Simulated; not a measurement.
## Single-point calculation of CdSb₂Si

System: CdSb₂Si (P-4m2, 4 atoms in the cell).
Method: DFT, PBE, plane waves, PAW, no spin polarisation.

The structure was built on a prototype by a generator; it need not be a known phase. The geometry comes from this level: r2SCAN. It belongs to a series of runs on one base structure; here: scf.occupations = cold 0.2. Figures and captions count atoms from 1; the log counts them from 0 in places.

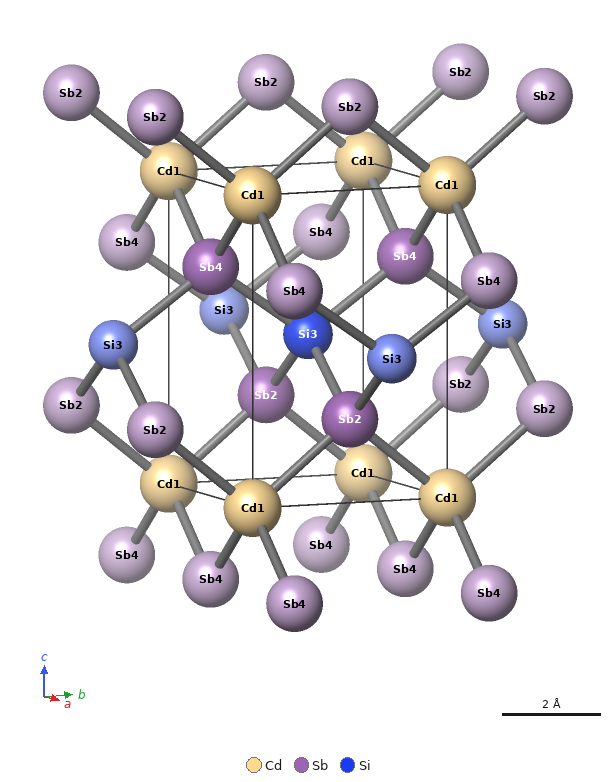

**Figure 1.** The input geometry (ball-and-stick view of the cell of the calculation, seen slightly off an axis; neighbours outside the cell are drawn fainter; atoms are numbered from 1 in the order of the input). An atom can appear more than once, as a periodic image.

### Input
```yaml
crystal:
  lattice:
    - [4.3462136402, 0.0, 0.0]
    - [0.0, 4.3462136402, 0.0]
    - [0.0, 0.0, 6.4620353552]
  atoms:
    - { symbol: Cd, position: [0.0, 0.0, 0.0] }
    - { symbol: Sb, position: [0.0, 0.5, 0.2671719486] }
    - { symbol: Si, position: [0.5, 0.5, 0.5] }
    - { symbol: Sb, position: [0.5, 0.0, 0.7328280514] }
kpoints:
  mp_grid: { grid: [4, 4, 4] }
hamiltonian:
  xc: pbe
scf:
  occupations: { method: cold, width: 0.2 }
  n_extra_bands: 5
output:
  forces: true
  stress: true
  eigenvalues: true
```

Hardware: 4 threads of Arm Neoverse V1, 112 GiB of memory available, shared host.

Launch command:
```bash
dft run input.yaml --threads 4 --pin off --max-ram 3686MiB --backend cpu --events-out ev --progress --plain --runs-dir out
```

### Output
```
scf.n_extra_bands = 5 over 27 filled bands (N_el = 54.0): the run solves 32 bands
Engine: dft, aarch64-unknown-linux-gnu
Pseudopotentials: kind: paw
Pseudopotential: Cd, paw, valence charge 20, recommended cutoff 420 eV (normal), Cd.paw
Pseudopotential: Sb, paw, valence charge 15, recommended cutoff 420 eV (normal), Sb.paw
Pseudopotential: Si, paw, valence charge 4, recommended cutoff 420 eV (normal), Si.paw
Functional definition: PBE
  parameter kappa = 0.804
  parameter beta = 0.06672455060314922
  exchange = pbe_x(kappa = kappa, mu = beta*pi^2/3)
  correlation = pbe_c(beta = beta)
Crystal: 4 atoms, lattice volume = 122.065 Å³
Basis set: ecut = 420 eV, 2381 PW (Γ), exchange–correlation on 60×60×90 points (8 copies of the dense FFT grid, shifted against one another)
Bands: 32, of which v1, the nominal top of the filled ones, is band 27 counted from 1 (26 counted from 0)
Symmetry: 8 space group operations
Space group: P-4m2 (ITA 115), of the structure as read, at distance tolerance 5.0e-5 Å
k-points: 18 of 64 (time reversal used)
Non-local potential: Cd, projectors of the file, l = 0: 3, l = 1: 2, l = 2: 2, l = 3: 1
Non-local potential: Sb, projectors of the file, l = 0: 2, l = 1: 2, l = 2: 2, l = 3: 2
Non-local potential: Si, projectors of the file, l = 0: 2, l = 1: 2, l = 2: 2
PAW form: soft (Blöchl's): semilocal exchange-correlation on the pseudo side does not see the compensation charge
PAW one-centre angular grid: Cd, 590 points (default); XC on 64 Gauss nodes
PAW one-centre angular grid: Sb, 590 points (default); XC on 64 Gauss nodes
PAW one-centre angular grid: Si, 110 points (default); XC on 64 Gauss nodes
Initial density: superposition of atomic densities (neutral atoms: chi_scale 0, normalization atom), corrected by the library's trained network
Initial wavefunctions: pseudopotential atomic-orbital guess
Functional: x = pbe(κ = 0.804, μ = 0.2195149727645171), c = pbe(β = 0.06672455060314922)
SCF iter   1: F=—  HF=-21858.672651 eV  |F-HF|=—  |Δ(HF+E_count)|=         —  Δρ=1.65e-3  dr2=7.73e-3  ethr=1.77e-3  ⟨swp⟩=6.2  Hψ=2354  notcnv=0
preconditioner: auto → LDOS  [insulator: Δε(μ)=0.169 eV  Ē_g=9.009 eV  σ=0.200 eV  W_gap=0.58  n_scr=28 (ndim 8)  ℏωp=17.1 eV  f_vac=0.080  D(μ)=1.54/eV (n_scr^D=6)  ε∞_Penn≈4.6  β→1.0]
SCF iter   2: F=—  HF=-21858.673277 eV  |F-HF|=—  |Δ(HF+E_count)|=   6.26e-4  S|Δr|=    0.00e0  Δρ=9.61e-4  dr2=2.69e-3  ethr=1.43e-5  ⟨swp⟩=2.0  Hψ=1142  notcnv=0
SCF iter   3: F=—  HF=-21858.672786 eV  |F-HF|=—  |Δ(HF+E_count)|=   4.92e-4  S|Δr|=    0.00e0  Δρ=4.17e-4  dr2=3.72e-4  ethr=4.98e-6  ⟨swp⟩=2.0  Hψ=985  notcnv=0
SCF iter   4: F=—  HF=-21858.672701 eV  |F-HF|=—  |Δ(HF+E_count)|=   8.47e-5  S|Δr|=    0.00e0  Δρ=8.93e-5  dr2=1.90e-5  ethr=6.88e-7  ⟨swp⟩=2.0  Hψ=982  notcnv=0
SCF iter   5: F=—  HF=-21858.672657 eV  |F-HF|=—  |Δ(HF+E_count)|=   4.42e-5  S|Δr|=    0.00e0  Δρ=4.25e-5  dr2=1.53e-6  ethr=3.52e-8  ⟨swp⟩=2.6  Hψ=1032  notcnv=0
SCF iter   6: F=-21858.672657 eV  HF=-21858.672656 eV  |F-HF|=4.77e-8  |Δ(HF+E_count)|=   1.19e-7  S|Δr|=    0.00e0  Δρ=6.14e-6  dr2=2.71e-8  ethr=1.85e-10  ⟨swp⟩=6.7  Hψ=2918  notcnv=0
SCF 1 converged in 6 iterations: F = -21858.672657 eV  dr2 = 2.71e-8
  greatest PAW one-centre occupation: 1.000 electrons in one spin orbital (limit 2), on the Cd atom at site 0 (counted from 0), in its partial waves of l = 0
```

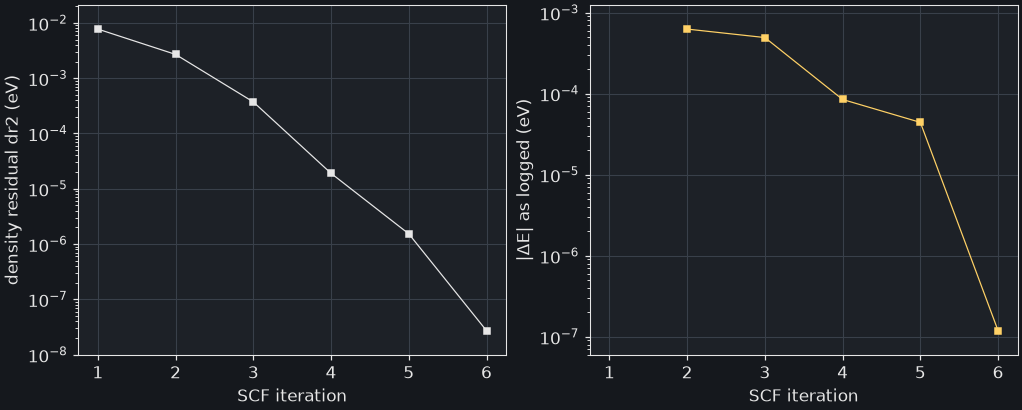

**Figure 2.** Convergence of the self-consistent field: density residual dr2 and size of the energy change against the SCF iteration. The residual falls at every step.

```
SCF converged after 6 iterations
Stability not checked: this state was not tested for a lower state beside it, because cold or Methfessel-Paxton smearing, or corrected tetrahedra, fill the levels in a way that the test cannot read (fill_not_monotonic; see scf.lower_state_search)
Free energy (F): -21858.672657 eV
Harris-Foulkes:  -21858.672656 eV  (|F-HF|=4.77e-8)
Internal energy: -21858.676872 eV  (E = F + TS)
E sigma→0 (E₀):  -21858.674062 eV
Entropy (-TS):   0.004215 eV (1.054 meV/atom)
Fermi energy:    7.862563 eV
--- Per-component energies (eV) ---
  E_band       = -907.537282
  E_kinetic    = 958.502126
  E_local      = -8087.758866  (includes V_loc(G=0)·N_el)
  E_nonlocal   = 784.081619
  E_hartree    = 3715.786513
  E_xc         = -508.176161
  E_vxc        = -460.116082  (∫ρ·V_xc dr)
  E_paw        = -13747.695282  (= ΣΔE_a)
  E_vpaw       = -1533.815662  (= ΣTr[D̂ρ^β])
  E_aug_tail   = 0.000017  (compensation charges beyond the density's cutoff)
  E_ewald      = -4973.416838
  E_smearing   = 0.004215  (= −TS)
  E_closure    = 0.000000  (closes the sum)
  Σ components = -21858.672657   (vs F -21858.672657, Δ=0.00e0)
--- Forces (eV/Å), atoms counted from 1 ---
  atom   1  Cd    -0.00000000     0.00000000     0.00000000
  atom   2  Sb    -0.00000000     0.00000000     0.06116102
  atom   3  Si    -0.00000000     0.00000000     0.00000000
  atom   4  Sb     0.00000000     0.00000000    -0.06116102
  max |Σ_I F_I| component: 6.94e-17 eV/Å
--- Stress (GPa, compression-positive) ---
        1.757166       0.000000      -0.000000
        0.000000       1.757166       0.000000
       -0.000000       0.000000       1.223777
  P = ⅓ Tr σ = 1.5794 GPa (15.794 kbar)
--- Band table (eV; the first three rows and the last of 18) ---
  k-point 0: bands = ["-94.8983", "-55.9611", "-55.9611", "-55.9322", "-21.0494", "-21.0494", "-21.0483", "-21.0483", "-20.9694", "-20.9672", "-20.9592", "-20.9592", "-20.9385", "-20.9367", "-3.6967", "-1.9654", "-0.9295", "-0.9295", "-0.8194", "-0.7678", "-0.4244", "1.2745", "4.8659", "4.8659", "7.2326", "7.4471", "8.0543", "8.0543", "8.2659", "9.8647", "10.4215", "10.4215"]
  k-point 1: bands = ["-94.8983", "-55.9611", "-55.9611", "-55.9322", "-21.0494", "-21.0494", "-21.0483", "-21.0483", "-20.9691", "-20.9674", "-20.9592", "-20.9592", "-20.9382", "-20.9370", "-3.6056", "-2.0651", "-0.9320", "-0.9320", "-0.8353", "-0.7928", "-0.7678", "2.0933", "4.9861", "4.9861", "5.6844", "7.5454", "7.5454", "8.2219", "8.3692", "10.5966", "11.2329", "11.2329"]
  k-point 2: bands = ["-94.8983", "-55.9611", "-55.9611", "-55.9322", "-21.0494", "-21.0494", "-21.0483", "-21.0482", "-20.9688", "-20.9677", "-20.9592", "-20.9592", "-20.9376", "-20.9376", "-3.4933", "-2.2075", "-1.0423", "-0.9345", "-0.9345", "-0.8147", "-0.7678", "3.1900", "4.3981", "5.1339", "5.1339", "7.1262", "7.1262", "8.2710", "8.5332", "11.1828", "11.6313", "12.2451"]
  k-point 17: bands = ["-94.8983", "-55.9612", "-55.9612", "-55.9322", "-21.0540", "-21.0483", "-21.0431", "-21.0431", "-20.9702", "-20.9702", "-20.9610", "-20.9591", "-20.9332", "-20.9332", "-1.9746", "-1.9746", "-0.8776", "-0.8243", "-0.7765", "-0.4400", "-0.1822", "-0.1822", "3.6635", "3.9590", "4.7254", "4.7254", "4.9621", "10.2504", "11.1011", "11.1011", "11.7647", "12.1149"]
```

### Key numbers

| quantity | value |
| --- | --- |
| outcome | converged |
| space group (tolerance 0.01 Å) | P-4m2 (115) |
| electrons treated | 54 |
| free energy | −21858.6727 eV |
| Fermi energy | 7.863 eV |
| band gap | none (metallic) |
| pressure | 1.58 GPa |
| largest force (length of the vector) | 0.061 eV/Å |
| wall time | 1.9 s (CPU time 7 s) |
| peak memory | 0.4 GiB |

Settings chosen away from the usual ones: scf.occupations = cold 0.2.
